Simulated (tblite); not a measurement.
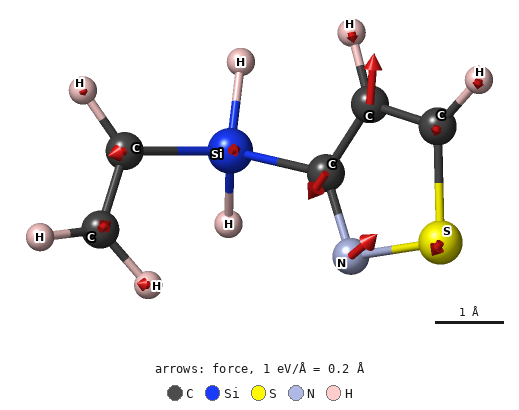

Starting geometry of C5H7NSSi with the computed forces as red arrows. The picture is a ball-and-stick view, seen at a tilt.

The calculation used GFN2-xTB geometry optimisation, gas phase (tblite). 

What follows when this structure is relaxed?

It isn't relaxed: the largest force vector, on a C atom, is 3.84 eV/Å. The final displacements have little in common with the starting forces (cosine between the two patterns 0.12). The atom that moves furthest after the best rigid fit is an H atom (1.21 Å). Largest moves by element: H 1.21 Å, C 0.39 Å, S 0.30 Å, N 0.17 Å, Si 0.15 Å. Among the contacts that change: N–S 1.769 → 1.632 Å, C–C 1.357 → 1.416 Å, C–Si 1.835 → 1.884 Å, C–H 1.110 → 1.074 Å. Bond angles that change, for instance: C–N–S 103.6° → 112.0°, S–C–H 129.2° → 120.9°, C–C–Si 116.7° → 124.6°. Among other motions, torsion angles change about C–Si by about 50°. Over 119 geometry steps the energy falls by 0.639 eV. Cost: 1.5 s on 1 thread of Arm Neoverse N1, with other jobs on the host.
